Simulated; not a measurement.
# Ca on Pt(111): the work function

The potential energy of an electron, averaged over planes parallel to the surface, for a clean slab of Pt(111) and one with Ca on its upper face (PBE). Zero is each slab's Fermi level.

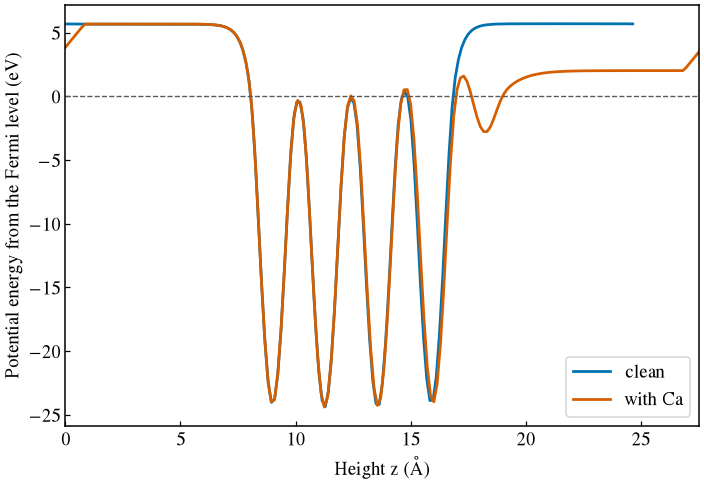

There is one Ca atom to 26.6 Å² of surface. Ca lowers the work function of the covered face from 5.70 to 2.02 eV; the bare lower face of the same slab stays at 5.68 eV. A drop means that the layer carries a dipole with its positive end outwards, of 0.54 e Å for each adsorbate. The slopes at the cell's edges are the counter-step of the dipole correction.

Values given without a source come from calculations.

Wall times of the underlying runs (PBE, cutoff 420 eV), all on 4 threads of Arm Neoverse V1, shared host:

| run | formula | atoms | k-mesh | wall time |
| --- | --- | --- | --- | --- |
| relaxation of atoms | Pt | 4 | 12×12×1 | 17 s |
| relaxation of atoms and DOS | CaPt16 | 17 | 6×6×1 | 3.6 min |
